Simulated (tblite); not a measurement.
## C₃H₈N₂OSi: geometry relaxation

System: C₃H₈N₂OSi.
Method: GFN2-xTB geometry optimisation, gas phase (tblite 0.8.0).

It belongs to a series of runs on one base structure; here: H on N replaced by CHO.

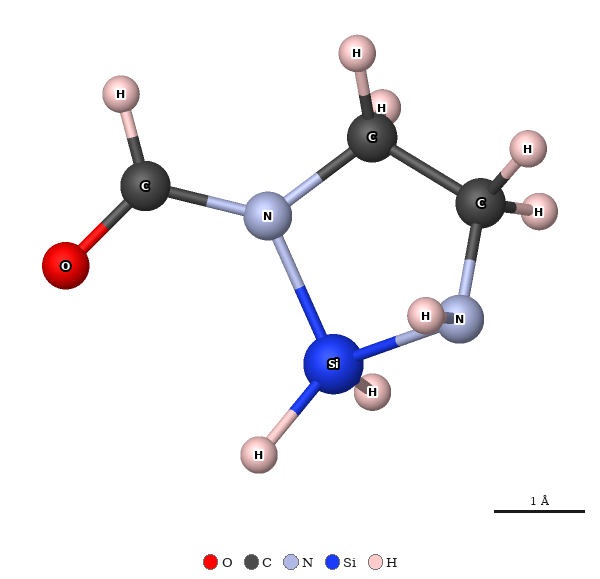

Fig. 1: The starting structure (ball-and-stick view, seen on its broad side).

**Input**
```
{"job": {"kind": "relax", "xc": "GFN2-xTB", "basis": "xTB"}, "charge": 0, "multiplicity": 1}
O      3.044300     0.362900     0.460700
C      2.191900    -0.475200     0.060900
N      0.834900    -0.122300    -0.088500
C     -0.289100    -0.941600    -0.539700
C     -1.568500    -0.347800    -0.117900
N     -1.450600     0.727000     0.790200
Si     0.068400     1.498900     0.201300
H      2.486500    -1.478500    -0.145400
H     -0.173400    -2.017300    -0.249300
H     -0.244400    -0.926600    -1.655700
H     -2.183700    -1.162400     0.356800
H     -2.095400     0.026300    -1.034200
H     -1.211800     0.381700     1.760200
H      0.772400     2.262900     1.221500
H     -0.186000     2.220100    -1.042900
```

The first line tells a small driver script what to run in tblite; the rest is the geometry in Å.

Run on 1 CPU thread, shared host.

Launch command:
```bash
OMP_NUM_THREADS=1 python <driver script> task.json out
```

**The program's output**
```
step      E/eV     max force
  0    -603.05725    4.048
  1    -603.44869    3.733
  2    -603.54456    1.443
  3    -603.60310    0.861
  4    -603.67785    0.650
  5    -603.71636    0.572
  6    -603.75126    0.347
  7    -603.76928    0.300
  8    -603.78514    0.280
  9    -603.79710    0.322
 10    -603.80657    0.225
 11    -603.81428    0.197
 12    -603.82176    0.242
 13    -603.82952    0.276
 14    -603.83749    0.242
 15    -603.84513    0.265
 16    -603.85248    0.237
 17    -603.85968    0.261
 18    -603.86608    0.190
 19    -603.87126    0.175
 20    -603.87584    0.195
 21    -603.88066    0.189
 22    -603.88654    0.198
 23    -603.89368    0.205
 24    -603.90030    0.384
 25    -603.90727    0.201
 26    -603.91298    0.223
 27    -603.92152    0.287
 28    -603.92698    0.266
 29    -603.93764    0.326
 30    -603.94516    0.313
 31    -603.95451    0.391
 32    -603.96780    0.414
 33    -603.99426    0.445
 34    -604.00887    0.370
 35    -604.01147    0.962
 36    -604.02801    0.382
 37    -604.03749    0.194
 38    -604.04853    0.370
 39    -604.05647    0.406
 40    -604.06334    0.262
 41    -604.07009    0.250
 42    -604.07959    0.217
 43    -604.09104    0.434
 44    -604.10313    0.339
 45    -604.11191    0.206
 46    -604.11770    0.174
 47    -604.12109    0.238
 48    -604.12330    0.135
 49    -604.12577    0.183
 50    -604.12759    0.129
 51    -604.12925    0.108
 52    -604.13120    0.109
 53    -604.13344    0.095
 54    -604.13524    0.117
 55    -604.13632    0.069
 56    -604.13718    0.065
 57    -604.13778    0.066
 58    -604.13835    0.071
 59    -604.13877    0.059
 60    -604.13930    0.059
 61    -604.13982    0.054
 62    -604.14028    0.048
 63    -604.14063    0.051
 64    -604.14101    0.047
 65    -604.14152    0.048
 66    -604.14214    0.056
 67    -604.14270    0.049
 68    -604.14310    0.048
 69    -604.14346    0.048
 70    -604.14392    0.074
 71    -604.14450    0.078
 72    -604.14507    0.056
 73    -604.14555    0.062
 74    -604.14601    0.065
 75    -604.14669    0.091
 76    -604.14778    0.100
 77    -604.14914    0.093
 78    -604.15035    0.104
 79    -604.15116    0.101
 80    -604.15196    0.119
 81    -604.15284    0.128
 82    -604.15444    0.072
 83    -604.15486    0.056
 84    -604.15531    0.062
 85    -604.15582    0.067
 86    -604.15682    0.081
 87    -604.15829    0.101
 88    -604.16006    0.116
 89    -604.16138    0.102
 90    -604.16226    0.091
 91    -604.16298    0.069
 92    -604.16351    0.054
 93    -604.16420    0.067
 94    -604.16488    0.083
 95    -604.16559    0.070
 96    -604.16602    0.041
 97    -604.16627    0.027
 98    -604.16641    0.025
 99    -604.16653    0.029
100    -604.16662    0.023
101    -604.16667    0.017
102    -604.16671    0.013
103    -604.16674    0.012
104    -604.16676    0.010
```

**Trajectory as extended XYZ (Å, eV, eV/Å), 7 of the 105 frames kept, from step=0 to step=104**
```
15
Properties=species:S:1:pos:R:3:forces:R:3 step=0 energy=-603.05725
O     3.0443    0.3629    0.4607   -2.6010  -2.2590  -1.2290
C     2.1919   -0.4752    0.0609   -0.3520   3.8720   1.1260
N     0.8349   -0.1223   -0.0885    1.3340   0.4080   0.3930
C    -0.2891   -0.9416   -0.5397    2.9010  -1.6640  -1.6150
C    -1.5685   -0.3478   -0.1179   -2.6840  -1.0870   0.0250
N    -1.4506    0.7270    0.7902    1.9800   1.2550   1.3670
Si    0.0684    1.4989    0.2013    0.1630  -0.5990   0.7930
H     2.4865   -1.4785   -0.1454   -0.1780  -0.8920  -0.2710
H    -0.1734   -2.0173   -0.2493    0.0880   0.7410   0.0610
H    -0.2444   -0.9266   -1.6557    0.0140  -0.2630   0.4050
H    -2.1837   -1.1624    0.3568    0.0610   0.6630  -0.5190
H    -2.0954    0.0263   -1.0342    0.0740  -0.2020   0.7950
H    -1.2118    0.3817    1.7602   -0.6730   0.3630  -1.1960
H     0.7724    2.2629    1.2215   -0.1270  -0.1950  -0.1220
H    -0.1860    2.2201   -1.0429    0.0000  -0.1410  -0.0120
15
Properties=species:S:1:pos:R:3:forces:R:3 step=17 energy=-603.85968
O     2.9584    0.3537    0.3919   -0.1310  -0.0300  -0.0830
C     2.0911   -0.3936    0.0059    0.1100  -0.0300  -0.0350
N     0.8320   -0.0244   -0.2553    0.0150   0.0240   0.0250
C    -0.1985   -0.9718   -0.6089    0.1390   0.0020   0.1140
C    -1.5453   -0.3959   -0.1130   -0.0490   0.0370  -0.0420
N    -1.3485    0.7378    0.7703    0.0730  -0.0030  -0.0440
Si    0.1299    1.5017    0.2859    0.0740   0.0400  -0.0290
H     2.2746   -1.4738   -0.1718    0.0490   0.0050  -0.0200
H     0.0219   -1.9310   -0.1424    0.0010  -0.1810   0.0920
H    -0.2383   -1.1268   -1.6919    0.0720   0.0640   0.0140
H    -2.1438   -1.1664    0.3597   -0.1000  -0.1110   0.1170
H    -2.0905   -0.0243   -0.9765   -0.1770   0.0450  -0.1870
H    -1.4986    0.5157    1.7417   -0.0240   0.0580  -0.0040
H     0.8541    2.1718    1.3397   -0.0140  -0.0650   0.0390
H    -0.1029    2.2352   -0.9572   -0.0380   0.1440   0.0430
15
Properties=species:S:1:pos:R:3:forces:R:3 step=35 energy=-604.01147
O     2.9862    0.5482   -0.1569   -0.4650  -0.1780   0.0440
C     2.1204   -0.2908   -0.2793   -0.0010   0.0890  -0.0040
N     0.8017   -0.0588   -0.1882    0.3840   0.0510   0.0870
C    -0.1829   -1.0856   -0.4376    0.0530   0.1760  -0.0320
C    -1.5646   -0.4802   -0.1349   -0.1320   0.0140   0.1760
N    -1.4107    0.8260    0.4838   -0.2240   0.1560   0.5490
Si    0.2010    1.4411    0.4921   -0.1450   0.2020  -0.0730
H     2.3520   -1.3545   -0.4680    0.1170  -0.0990  -0.1370
H    -0.0010   -1.9772    0.1829    0.0560   0.2120  -0.0460
H    -0.1286   -1.3868   -1.4869    0.0130  -0.0780  -0.0410
H    -2.1021   -1.1415    0.5407   -0.2030  -0.1590   0.0510
H    -2.1471   -0.3907   -1.0641    0.0580   0.0630   0.1230
H    -2.1321    1.0667    1.1743    0.6130  -0.2010  -0.7140
H     0.9199    1.7027    1.7370   -0.1590  -0.1040   0.0530
H     0.2835    2.5893   -0.4167    0.0360  -0.1450  -0.0360
15
Properties=species:S:1:pos:R:3:forces:R:3 step=52 energy=-604.13120
O     2.9179    0.6323   -0.1662    0.0000  -0.0750   0.0040
C     2.1148   -0.2494   -0.3756   -0.0470   0.0360   0.0140
N     0.8106   -0.0879   -0.1558    0.0120  -0.0200   0.0530
C    -0.1840   -1.1036   -0.3843   -0.0250  -0.0250  -0.0140
C    -1.5638   -0.5004   -0.0670   -0.0210  -0.0080  -0.0080
N    -1.3586    0.7798    0.5708    0.0790  -0.0750   0.0070
Si    0.2311    1.4159    0.5372    0.0080  -0.0270   0.0140
H     2.4052   -1.2476   -0.7622   -0.0070   0.0650  -0.0090
H     0.0097   -1.9737    0.2515    0.0270   0.0100   0.0600
H    -0.1416   -1.4378   -1.4245   -0.0060  -0.0220  -0.0590
H    -2.1234   -1.1645    0.6006   -0.0080  -0.0240   0.0170
H    -2.1498   -0.3910   -0.9878   -0.0020   0.0320  -0.0460
H    -2.1959    1.2485    0.8596   -0.0370   0.0390  -0.0210
H     0.7218    1.6007    1.8996    0.0520   0.0520  -0.0560
H     0.5017    2.4868   -0.4177   -0.0260   0.0410   0.0440
15
Properties=species:S:1:pos:R:3:forces:R:3 step=69 energy=-604.14346
O     2.9278    0.6064   -0.1236   -0.0340   0.0030  -0.0340
C     2.1110   -0.2503   -0.3751   -0.0010  -0.0050   0.0120
N     0.8075   -0.0884   -0.1525    0.0110  -0.0100  -0.0080
C    -0.1832   -1.1119   -0.3759   -0.0220   0.0160   0.0160
C    -1.5621   -0.5033   -0.0685   -0.0050   0.0340  -0.0010
N    -1.3489    0.7322    0.6566    0.0450  -0.0080  -0.0070
Si    0.2236    1.4129    0.5406    0.0190  -0.0280   0.0020
H     2.3899   -1.2296   -0.8108    0.0050  -0.0070   0.0040
H     0.0137   -1.9654    0.2819    0.0070   0.0040   0.0040
H    -0.1397   -1.4605   -1.4134    0.0090  -0.0240   0.0270
H    -2.1595   -1.1888    0.5437    0.0260  -0.0120  -0.0210
H    -2.1115   -0.3269   -1.0020    0.0020   0.0280  -0.0180
H    -2.1892    1.2472    0.8474   -0.0220  -0.0010   0.0220
H     0.7857    1.6503    1.8639   -0.0350   0.0070  -0.0220
H     0.4304    2.4841   -0.4342   -0.0060   0.0040   0.0260
15
Properties=species:S:1:pos:R:3:forces:R:3 step=87 energy=-604.15829
O     2.9107    0.6526   -0.3017   -0.0160   0.0140   0.0670
C     2.1032   -0.2368   -0.4394   -0.0390  -0.0080  -0.0740
N     0.8053   -0.0871   -0.1705    0.0300   0.0020   0.0170
C    -0.1795   -1.1334   -0.3101    0.0120   0.0360   0.0210
C    -1.5488   -0.4731   -0.1208    0.0300  -0.0060  -0.0210
N    -1.3394    0.6690    0.7469   -0.0310   0.0400  -0.0490
Si    0.2112    1.3948    0.5614    0.0490  -0.0670   0.0570
H     2.3860   -1.2402   -0.8143   -0.0230  -0.0080  -0.0240
H    -0.0178   -1.8976    0.4576    0.0070  -0.0130   0.0120
H    -0.1096   -1.6047   -1.2951    0.0370  -0.0160   0.0320
H    -2.2560   -1.1700    0.3348   -0.0170  -0.0330   0.0490
H    -1.9523   -0.1753   -1.0961   -0.0250   0.0470  -0.0470
H    -2.1792    1.1876    0.9405    0.0100  -0.0150   0.0230
H     0.7842    1.6371    1.8780   -0.0130  -0.0160  -0.0110
H     0.3775    2.4850   -0.3930   -0.0110   0.0410  -0.0520
15
Properties=species:S:1:pos:R:3:forces:R:3 step=104 energy=-604.16676
O     2.8873    0.6793   -0.3430    0.0040  -0.0070  -0.0060
C     2.0857   -0.2125   -0.5042    0.0050  -0.0030   0.0050
N     0.8075   -0.1002   -0.1478    0.0000   0.0050   0.0010
C    -0.1758   -1.1491   -0.2509    0.0050   0.0020   0.0010
C    -1.5432   -0.4688   -0.1476    0.0050  -0.0020  -0.0020
N    -1.3506    0.6834    0.7109    0.0000  -0.0030  -0.0040
Si    0.2208    1.3771    0.5969   -0.0040   0.0020   0.0060
H     2.3575   -1.1824   -0.9652   -0.0080  -0.0030  -0.0040
H    -0.0475   -1.8526    0.5799    0.0050  -0.0050  -0.0050
H    -0.0686   -1.6956   -1.1919    0.0020   0.0010   0.0070
H    -2.2811   -1.1479    0.2889   -0.0030   0.0010   0.0030
H    -1.8941   -0.1774   -1.1471   -0.0020   0.0070   0.0010
H    -2.1906    1.1999    0.9050   -0.0020  -0.0030  -0.0020
H     0.7671    1.5738    1.9321   -0.0060   0.0020   0.0000
H     0.4210    2.4811   -0.3379    0.0000   0.0060  -0.0010
```

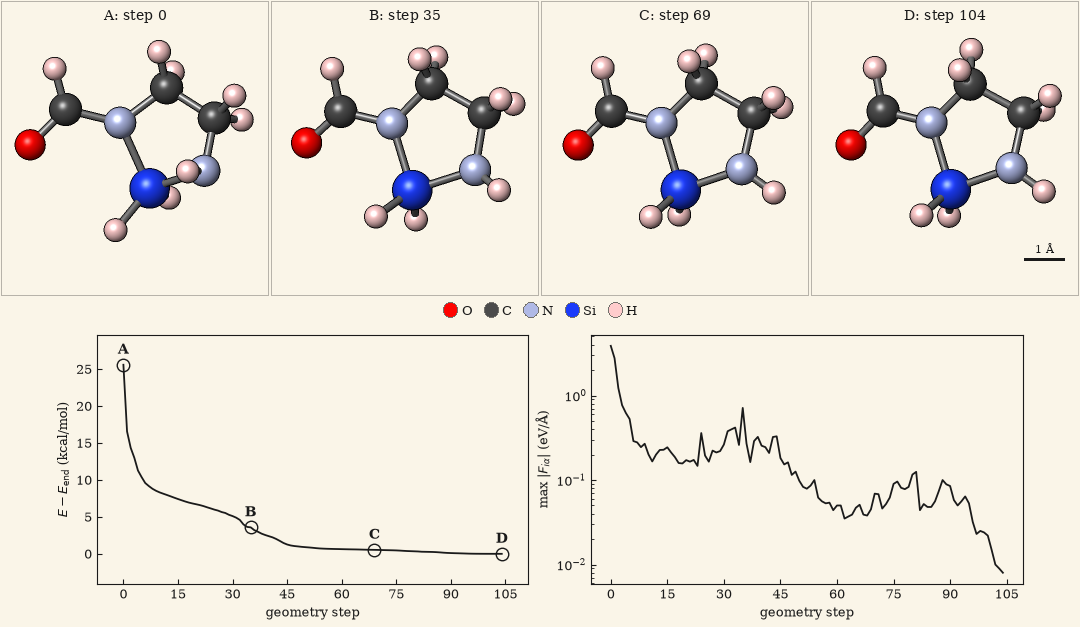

Fig. 2: Frames of the relaxation (ball-and-stick view, seen at a tilt) above the curves, on which the letters mark them (steps are counted from 0).

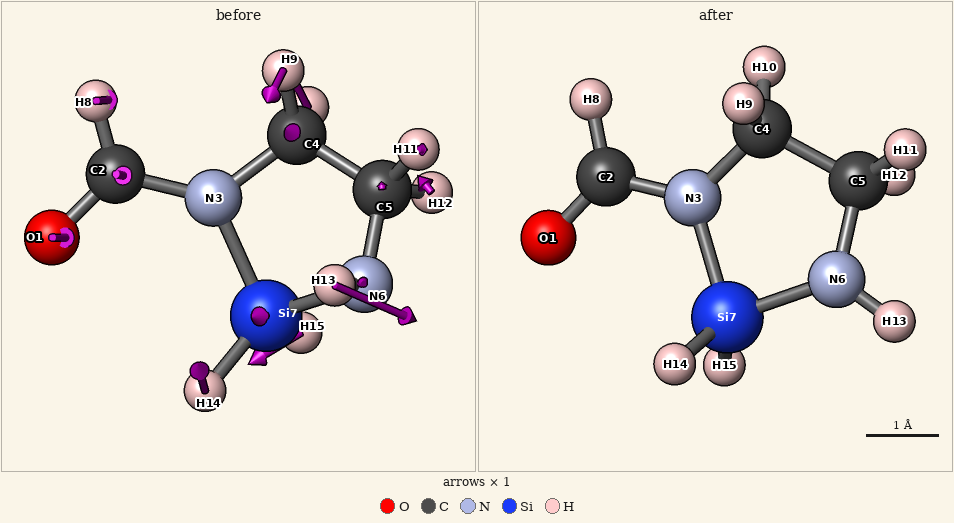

Fig. 3: Before (left) and after (right) the relaxation, at one scale (ball-and-stick view, seen at a tilt). The pink arrows give the displacements, at true length. H13 moves most after the best rigid fit: 1.60 Å. Largest moves by element: H 1.60 Å, O 0.79 Å, C 0.56 Å, Si 0.43 Å, N 0.15 Å. Among the contacts that change: N6–Si7 1.803 → 1.721 Å, C2–N3 1.410 → 1.332 Å, N3–Si7 1.817 → 1.755 Å, C4–C5 1.472 → 1.531 Å. Among the angles that change: Si7–N6–H13 104.4° → 124.7°, C5–N6–Si7 100.7° → 113.7°, C4–N3–Si7 103.0° → 114.5°. The energy falls by 25.6 kcal/mol in 104 geometry steps. Largest force component: 3.9 eV/Å at the start, 0.008 eV/Å at the end. (Atoms are counted from 1 in the order of the input.)

**Key numbers**

| quantity | value |
| --- | --- |
| outcome | converged |
| total energy | −604.1668 eV |
| wall time | 0.66 s |
| peak memory | 0.18 GiB |

Hardware: one thread of Arm Neoverse V1. The machine was shared with other jobs.
